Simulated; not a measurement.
Run report: C2H7Cl2InO, single-point calculation

The run: single-point calculation of C2H7Cl2InO, multiplicity 2. Method and program: UHF, ccsd_t/def2-SVP.

The geometry comes from this level: PBE0-D4/def2-TZVP.

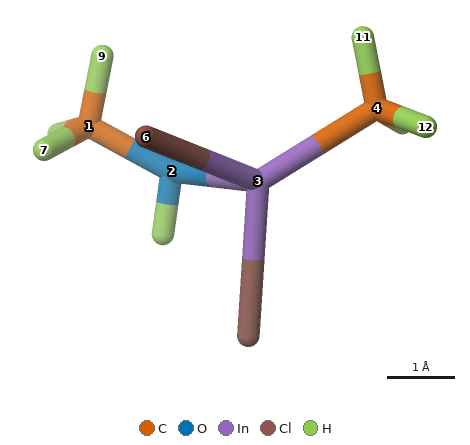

Fig. 1: The structure as given in the input (stick view, seen at a tilt; atoms are numbered from 1 in the order of the input). Sticks mark near contacts.

The input:
```yaml
crystal:
  periodic: [false, false, false]
  atoms:
    - {symbol: C, position_ang: [1.386586, 0.383856, 1.717646]}
    - {symbol: O, position_ang: [1.206086, -0.021199, 0.356799]}
    - {symbol: In, position_ang: [-0.687030, 0.483212, -0.882149]}
    - {symbol: C, position_ang: [-1.721600, -1.330786, -1.286954]}
    - {symbol: Cl, position_ang: [0.892255, 1.410968, -2.389086]}
    - {symbol: Cl, position_ang: [-1.483719, 2.131627, 0.589358]}
    - {symbol: H, position_ang: [1.244002, 1.459624, 1.829441]}
    - {symbol: H, position_ang: [2.379898, 0.087967, 2.058737]}
    - {symbol: H, position_ang: [0.633773, -0.136497, 2.305945]}
    - {symbol: H, position_ang: [1.863180, 0.410193, -0.207965]}
    - {symbol: H, position_ang: [-2.249360, -1.657795, -0.392034]}
    - {symbol: H, position_ang: [-2.439633, -1.165741, -2.089687]}
    - {symbol: H, position_ang: [-1.004036, -2.090130, -1.595251]}
basis:
  gaussian: {orbitals: def2-SVP, fitting: {mean_field: def2-universal-jkfit}}
magnetization: {spin_polarized: true, initial_magnetization: 1}
hamiltonian: {xc: {name: HF}, pseudopotentials: {relativity: scalar}}
correlation: {method: ccsd_t}
```

Launched with:
```bash
dft run in.yaml --threads 4 --pin off --events-out ev --progress --plain --max-ram 11315MiB
```

Output:
```
Error: a molecule whose nuclei and cores have a total charge of 82 cannot have a net charge of 0 together with 1 unpaired electrons
```

What the run reported:

- outcome: refused by the program
- hardware: 4 threads of Intel Xeon @ 2.50GHz, 31 GiB of memory available, shared host

The input was spoiled on purpose: the charge and multiplicity don't fit the number of electrons. The program refused the input: “a molecule whose nuclei and cores have a total charge of 82 cannot have a net charge of 0 together with 1 unpaired electrons”

The run behind this (13 atoms in its input) lasted 0.05 s of wall time on 4 threads of Intel Xeon Platinum 8259CL. The machine was shared, so the time is rough. The program was a development build.
